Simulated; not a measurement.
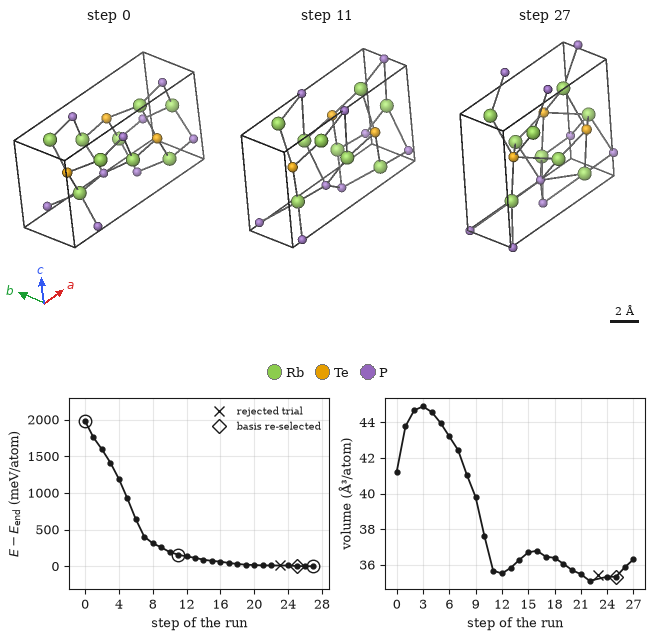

Frames of a relaxation of a crystal of Rb$_{3}$TeP$_{3}$ (built on the In3AsSe3-8 type type), marked on the history of the run. The picture is a ball-and-stick view of the conventional cell (2 times the calculation's cell), seen from a free direction. Lengths and directions refer to the drawn axes.

Method: DFT, PBEsol, plane waves, PAW.

Input file:
```yaml
crystal:
  lattice:
    - [7.7747637, -2.31404558, 0.0]
    - [7.7747637, 2.31404558, 0.0]
    - [-1.23925194, 0.0, 8.0193622]
  atoms:
    - { symbol: Rb, position: [0.2462815, 0.2462815, 0.746516] }
    - { symbol: Rb, position: [0.509405, 0.509405, 0.488381] }
    - { symbol: Rb, position: [0.7412275, 0.7412275, 0.253186] }
    - { symbol: Te, position: [0.318218, 0.318218, 0.43747] }
    - { symbol: P, position: [0.559721, 0.559721, 0.172654] }
    - { symbol: P, position: [0.817327, 0.817327, 0.941378] }
    - { symbol: P, position: [0.057816, 0.057816, 0.710415] }
kpoints:
  mp_grid: { grid: [6, 6, 4] }
hamiltonian:
  xc: pbesol
scf:
  occupations: { method: fermi_dirac, width: 0.03 }
relax:
  f_tol: 0.01
  cell: {}
  max_steps: 120
```

Command:
```bash
dft run input.yaml --threads 4 --pin off --max-ram 4608MiB --backend cpu --events-out ev --progress --plain --runs-dir out
```

**What happens along the run?**

The run was cut off at its time limit before the relaxation converged, so the last structure is only a point on the way. After 25 accepted moves (27 points after the start) the energy has fallen by 1981 meV per atom. The largest force component goes from 1.7 to 0.022 eV/Å. Pressure: 5.13 GPa at the start and −0.02 GPa at the end. The line search rejected the trial step at point 23 of the run. At 1 point the geometry stayed and the basis and grid were re-selected for the new cell (energy shift of 7.4 meV per atom at most each time). The largest move relative to the cell is that of P5, 2.69 Å along +c. Largest moves by element: P 2.69 Å, Te 1.22 Å, Rb 0.75 Å. The drawn cell changes as follows: a 15.550 → 12.418 Å (−20.1 %), b 4.628 → 3.931 Å (−15.1 %), c 8.115 → 10.445 Å (+28.7 %), β 98.8° → 94.7°; the volume changes by −11.9 %. Among the contacts that change: Rb2–P5 2.791 → 6.684 Å, Rb3–P6 7.079 → 3.897 Å, P6–P7 4.431 → 2.136 Å, P5–P6 4.574 → 2.452 Å. New bonds form, among them: P5–P6 (4.57 → 2.45 Å), P6–P7 (4.43 → 2.14 Å), Rb1–P5 (5.37 → 3.50 Å), Rb1–P5 (5.53 → 3.65 Å). Bonds break, among them: Rb2–P5 (2.79 → 6.68 Å). Bond angles that change, for instance: P6–Rb1–P6 104.7° → 63.2°, Rb1–P6–Rb1 104.7° → 63.2°, Rb1–Te4–Rb2 113.2° → 72.0°. The space group stays Cm (No. 8). From step 0 to 11: P atoms move most (1.55 Å), volume −13.5 %, energy −1823 meV per atom. From step 11 to 27: P5 moves most (1.27 Å), volume +1.8 %, energy −158 meV per atom.

The PBEsol relaxation behind this (7 atoms in its input) was stopped at its time limit after 5.7 min of wall time on 4 threads of Arm Neoverse V1, with a peak memory of 0.86 GiB. The host was shared, so the time is rough. The program was a development build.
